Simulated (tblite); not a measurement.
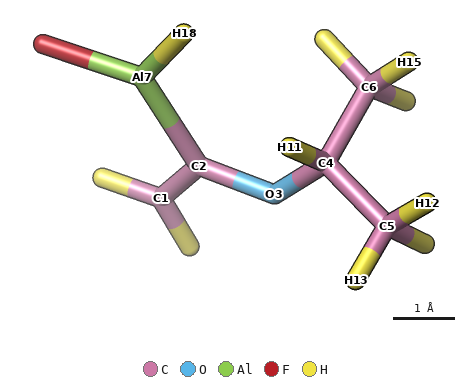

Figure 1. The starting structure (stick view, seen at a tilt; atoms are numbered from 1 in the order of the input). Sticks mark near contacts.

# Run report: C5H10AlFO, geometry relaxation

- system: C5H10AlFO, SMILES C=[C](OC(C)C)[AlH][F]
- method: GFN2-xTB geometry optimisation, gas phase (tblite 0.8.0)

It belongs to a series of runs on one base structure; here: H on C replaced by OiPr.

## Input file
```
{"job": {"kind": "relax", "xc": "GFN2-xTB", "basis": "xTB"}, "charge": 0, "multiplicity": 1}
C      2.094300    -0.952500    -1.815600
C      1.375400    -0.436300    -0.818800
O      0.116900     0.077100    -1.085000
C     -0.815400     0.578800    -0.122600
C     -1.830300     1.474000    -0.803600
C     -1.534000    -0.597300     0.569700
Al     2.213000    -0.445100     1.005700
F      3.865000    -1.135300     1.245700
H      1.680600    -0.964000    -2.815400
H      3.071100    -1.362200    -1.654700
H     -0.286000     1.183200     0.643200
H     -2.553300     1.885900    -0.071300
H     -1.307200     2.324100    -1.289300
H     -2.382900     0.908600    -1.590000
H     -2.255700    -0.207000     1.326300
H     -0.799600    -1.244600     1.106700
H     -2.071900    -1.207900    -0.173300
H      1.411300     0.126800     2.263900
```

The first line tells a small driver script what to run in tblite; the rest is the geometry in Å.

Machine: 1 CPU thread, shared host.

Launch command:
```bash
OMP_NUM_THREADS=1 python <driver script> task.json out
```

## What the program printed
```
step      E/eV     max force
  0    -699.69718    2.458
  1    -699.89424    1.862
  2    -700.00440    1.169
  3    -700.03814    0.760
  4    -700.08467    0.434
  5    -700.10991    0.529
  6    -700.13074    0.463
  7    -700.14799    0.414
  8    -700.16248    0.285
  9    -700.17328    0.320
 10    -700.18097    0.275
 11    -700.18666    0.171
 12    -700.19178    0.167
 13    -700.19592    0.146
 14    -700.19902    0.124
 15    -700.20159    0.123
 16    -700.20420    0.147
 17    -700.20708    0.162
 18    -700.21004    0.148
 19    -700.21288    0.133
 20    -700.21561    0.135
 21    -700.21817    0.140
 22    -700.22039    0.139
 23    -700.22216    0.095
 24    -700.22353    0.078
 25    -700.22486    0.093
 26    -700.22643    0.104
 27    -700.22812    0.099
 28    -700.22957    0.076
 29    -700.23068    0.072
 30    -700.23161    0.079
 31    -700.23264    0.086
 32    -700.23372    0.079
 33    -700.23471    0.062
 34    -700.23564    0.076
 35    -700.23658    0.105
 36    -700.23744    0.092
 37    -700.23811    0.065
 38    -700.23863    0.066
 39    -700.23915    0.091
 40    -700.23974    0.088
 41    -700.24025    0.056
 42    -700.24064    0.061
 43    -700.24100    0.054
 44    -700.24141    0.065
 45    -700.24179    0.049
 46    -700.24207    0.033
 47    -700.24225    0.035
 48    -700.24241    0.035
 49    -700.24260    0.038
 50    -700.24276    0.029
 51    -700.24287    0.024
 52    -700.24295    0.027
 53    -700.24305    0.028
 54    -700.24315    0.023
 55    -700.24324    0.021
 56    -700.24332    0.023
 57    -700.24341    0.022
 58    -700.24352    0.027
 59    -700.24363    0.027
 60    -700.24371    0.020
 61    -700.24377    0.016
 62    -700.24381    0.017
 63    -700.24385    0.013
 64    -700.24388    0.012
 65    -700.24391    0.014
 66    -700.24394    0.012
 67    -700.24396    0.013
 68    -700.24399    0.012
 69    -700.24400    0.010
 70    -700.24401    0.010
 71    -700.24404    0.013
 72    -700.24407    0.017
 73    -700.24411    0.016
 74    -700.24414    0.010
 75    -700.24416    0.010
 76    -700.24417    0.009
```

## Trajectory as extended XYZ (Å, eV, eV/Å), 6 of the 77 frames kept, from step=0 to step=76
```
18
Properties=species:S:1:pos:R:3:forces:R:3 step=0 energy=-699.69718
C     2.0943   -0.9525   -1.8156   -0.4640   0.0940  -0.4680
C     1.3754   -0.4363   -0.8188   -0.8440   0.5540   1.1510
O     0.1169    0.0771   -1.0850    0.0160   0.0510  -0.7370
C    -0.8154    0.5788   -0.1226    0.5300  -0.7220   0.7590
C    -1.8303    1.4740   -0.8036   -0.3060   0.4690  -0.8370
C    -1.5340   -0.5973    0.5697   -0.0310  -0.0820   0.6060
Al    2.2130   -0.4451    1.0057    1.4540  -0.6920   0.5480
F     3.8650   -1.1353    1.2457   -2.2340   0.9750  -0.3150
H     1.6806   -0.9640   -2.8154    0.1930  -0.1010  -0.0450
H     3.0711   -1.3622   -1.6547    0.1830  -0.0160   0.1100
H    -0.2860    1.1832    0.6432    0.1120  -0.2320  -0.1290
H    -2.5533    1.8859   -0.0713    0.4930  -0.3610  -0.4340
H    -1.3072    2.3241   -1.2893   -0.3770  -0.5060   0.2260
H    -2.3829    0.9086   -1.5900    0.4060   0.4430   0.6120
H    -2.2557   -0.2070    1.3263    0.5260  -0.3240  -0.6390
H    -0.7996   -1.2446    1.1067   -0.4160   0.4160  -0.4160
H    -2.0719   -1.2079   -0.1733    0.2630   0.2960   0.3530
H     1.4113    0.1268    2.2639    0.4970  -0.2630  -0.3450
18
Properties=species:S:1:pos:R:3:forces:R:3 step=15 energy=-700.20159
C     2.0329   -0.9278   -1.7860    0.0890  -0.0350   0.0140
C     1.2625   -0.4119   -0.8173   -0.0210  -0.0060  -0.0130
O     0.0442    0.0776   -1.1768   -0.0590  -0.0020   0.0370
C    -0.7838    0.5503   -0.1357   -0.0600   0.0330   0.0270
C    -1.7962    1.4767   -0.7971    0.0100  -0.0060   0.0000
C    -1.4867   -0.6018    0.5757    0.0070  -0.0440   0.0000
Al    2.0916   -0.4348    1.0017   -0.0190  -0.0060  -0.0690
F     3.6202   -1.0310    1.1703   -0.0500   0.0110  -0.0500
H     1.7170   -0.9750   -2.8176    0.0390  -0.0150   0.0450
H     3.0122   -1.3016   -1.5379    0.0940  -0.0400  -0.0170
H    -0.1614    1.0980    0.5950    0.0520   0.0470   0.0190
H    -2.5087    1.8695   -0.0790    0.0270  -0.0070   0.0340
H    -1.2851    2.2979   -1.2869    0.0290   0.0860  -0.0110
H    -2.3219    0.9043   -1.5545   -0.1090   0.0210  -0.0520
H    -2.1909   -0.2175    1.3070    0.0020   0.0020   0.0290
H    -0.7602   -1.2358    1.0863    0.0830  -0.0190   0.0100
H    -2.0221   -1.2037   -0.1544   -0.0160  -0.0290   0.0110
H     1.5274    0.0730    2.3288   -0.0980   0.0090  -0.0140
18
Properties=species:S:1:pos:R:3:forces:R:3 step=30 energy=-700.23161
C     2.0593   -0.9468   -1.7744    0.0160   0.0020  -0.0130
C     1.2362   -0.4243   -0.8543    0.0160  -0.0060  -0.0090
O     0.0151    0.0510   -1.2260    0.0330  -0.0340  -0.0350
C    -0.7843    0.5405   -0.1688    0.0360  -0.0020  -0.0220
C    -1.7987    1.4956   -0.7827   -0.0140   0.0090   0.0260
C    -1.4413   -0.6133    0.5846    0.0110   0.0240   0.0130
Al    1.9951   -0.4339    0.9845    0.0170   0.0100  -0.0770
F     3.5390   -0.9953    1.1220   -0.0290   0.0160   0.0640
H     1.8062   -1.0290   -2.8203    0.0120   0.0020   0.0190
H     3.0373   -1.2862   -1.4653   -0.0140  -0.0240  -0.0440
H    -0.1316    1.0950    0.5347    0.0290  -0.0040   0.0090
H    -2.4577    1.8822   -0.0129   -0.0610   0.0290   0.0080
H    -1.2824    2.3250   -1.2591   -0.0120  -0.0100  -0.0120
H    -2.3836    0.9751   -1.5367   -0.0050  -0.0100   0.0320
H    -2.1082   -0.2323    1.3520   -0.0240   0.0040   0.0070
H    -0.6680   -1.2201    1.0671   -0.0020  -0.0210  -0.0430
H    -2.0024   -1.2399   -0.1060    0.0220   0.0240   0.0280
H     1.3611    0.0630    2.2833   -0.0300  -0.0100   0.0490
18
Properties=species:S:1:pos:R:3:forces:R:3 step=46 energy=-700.24207
C     2.0679   -0.9588   -1.8009   -0.0090   0.0000   0.0150
C     1.2448   -0.4311   -0.8837    0.0000   0.0020   0.0060
O     0.0225    0.0494   -1.2549    0.0080   0.0000  -0.0090
C    -0.7590    0.5460   -0.1863    0.0140  -0.0120   0.0120
C    -1.8004    1.4954   -0.7647   -0.0020  -0.0050   0.0010
C    -1.4048   -0.6024    0.5840   -0.0100  -0.0140  -0.0020
Al    1.9411   -0.4273    0.9856   -0.0050   0.0060   0.0110
F     3.4878   -0.9457    1.2170   -0.0020   0.0010  -0.0090
H     1.8208   -1.0433   -2.8479   -0.0170   0.0170   0.0160
H     3.0415   -1.3088   -1.4913    0.0040  -0.0060   0.0030
H    -0.0875    1.1002    0.5009    0.0080   0.0150   0.0070
H    -2.4289    1.8829    0.0320   -0.0080   0.0190  -0.0260
H    -1.3148    2.3249   -1.2732   -0.0060  -0.0320   0.0070
H    -2.4177    0.9618   -1.4836    0.0080   0.0120   0.0170
H    -2.0419   -0.2217    1.3774    0.0280   0.0120   0.0040
H    -0.6287   -1.2354    1.0269    0.0050   0.0120  -0.0160
H    -2.0007   -1.2094   -0.0924   -0.0140  -0.0180  -0.0140
H     1.2492    0.0300    2.2768   -0.0020  -0.0090  -0.0220
18
Properties=species:S:1:pos:R:3:forces:R:3 step=61 energy=-700.24377
C     2.0642   -0.9573   -1.7984   -0.0040  -0.0030   0.0020
C     1.2465   -0.4273   -0.8785    0.0000  -0.0070   0.0010
O     0.0293    0.0622   -1.2540   -0.0020  -0.0080   0.0040
C    -0.7561    0.5489   -0.1843   -0.0020   0.0070   0.0010
C    -1.7992    1.4929   -0.7675   -0.0130   0.0060  -0.0070
C    -1.3949   -0.6057    0.5825    0.0030   0.0070  -0.0060
Al    1.9312   -0.4280    0.9935   -0.0050  -0.0020   0.0060
F     3.4821   -0.9335    1.2240   -0.0010   0.0020   0.0010
H     1.8076   -1.0274   -2.8438    0.0070  -0.0030  -0.0030
H     3.0338   -1.3223   -1.4953    0.0090   0.0060   0.0000
H    -0.0878    1.1057    0.5050   -0.0060   0.0080   0.0010
H    -2.4207    1.9035    0.0225    0.0000   0.0030   0.0030
H    -1.3123    2.3066   -1.2985    0.0050  -0.0070   0.0080
H    -2.4254    0.9503   -1.4710   -0.0040  -0.0050   0.0040
H    -2.0053   -0.2286    1.3985    0.0120  -0.0050  -0.0100
H    -0.6108   -1.2494    0.9956   -0.0080   0.0040  -0.0050
H    -2.0120   -1.1997   -0.0874   -0.0040   0.0040   0.0050
H     1.2210    0.0154    2.2788    0.0120  -0.0070  -0.0040
18
Properties=species:S:1:pos:R:3:forces:R:3 step=76 energy=-700.24417
C     2.0666   -0.9566   -1.7946    0.0030  -0.0010  -0.0010
C     1.2452   -0.4281   -0.8771    0.0000   0.0020  -0.0020
O     0.0286    0.0612   -1.2550   -0.0010   0.0030   0.0040
C    -0.7581    0.5511   -0.1871   -0.0030  -0.0010   0.0010
C    -1.8040    1.4928   -0.7704    0.0060  -0.0030   0.0030
C    -1.3937   -0.6035    0.5812   -0.0010   0.0010  -0.0020
Al    1.9310   -0.4350    0.9951    0.0020   0.0060  -0.0070
F     3.4852   -0.9304    1.2255   -0.0010  -0.0020  -0.0030
H     1.8156   -1.0275   -2.8414    0.0020   0.0010   0.0000
H     3.0373   -1.3168   -1.4883    0.0020   0.0000   0.0010
H    -0.0908    1.1112    0.5008   -0.0050   0.0000  -0.0040
H    -2.4164    1.9133    0.0220    0.0040  -0.0020   0.0000
H    -1.3173    2.2994   -1.3118    0.0010   0.0030  -0.0010
H    -2.4396    0.9476   -1.4633    0.0040  -0.0070   0.0040
H    -1.9872   -0.2287    1.4100   -0.0020   0.0030  -0.0010
H    -0.6081   -1.2561    0.9764   -0.0030   0.0000   0.0000
H    -2.0261   -1.1875   -0.0830   -0.0040  -0.0010   0.0040
H     1.2230    0.0000    2.2828   -0.0040  -0.0020   0.0040
```

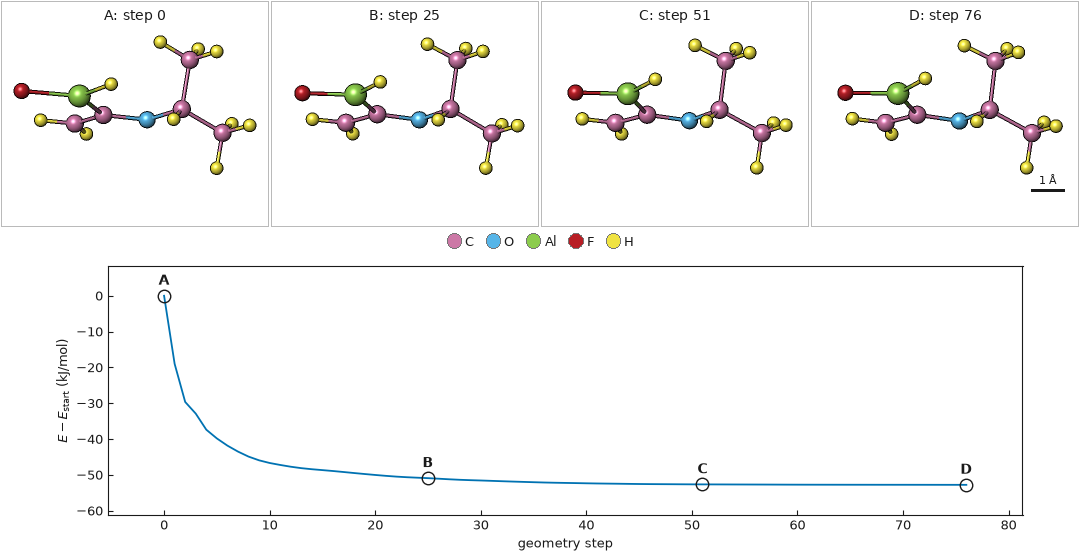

Figure 2. Frames of the relaxation (ball-and-stick view, seen at a tilt) above the curves, on which the letters mark them (steps are counted from 0).

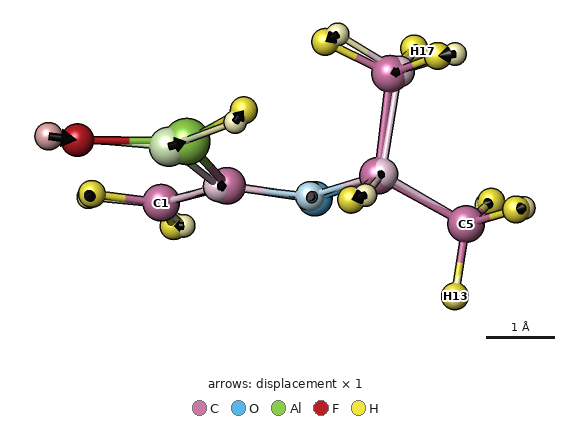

Figure 3. Start (faint) and end (solid) with the displacements as black arrows, at true length (ball-and-stick view, seen at a tilt). The two geometries are laid on each other by the best rigid fit. The largest move after the best rigid fit is that of F8, 0.43 Å. Largest moves by element: F 0.43 Å, Al 0.28 Å, H 0.28 Å, O 0.19 Å, C 0.14 Å. Distances before and after: Al7–F8 1.806 → 1.647 Å, Al7–H18 1.598 → 1.533 Å, C5–H14 1.115 → 1.087 Å, C5–H12 1.108 → 1.086 Å. Among the angles that change: C2–O3–C4 126.4° → 114.3°, C2–Al7–H18 120.3° → 129.0°, F8–Al7–H18 119.4° → 113.8°. Over 76 geometry steps the energy falls by 52.8 kJ/mol. The largest force component goes from 2.2 to 0.007 eV/Å. (Atoms are counted from 1 in the order of the input.)

## Results in brief

- outcome: converged
- total energy: −700.2442 eV
- wall time: 0.56 s
- peak memory: 0.18 GiB

Hardware: one thread of Arm Neoverse V1. The machine was shared with other jobs.
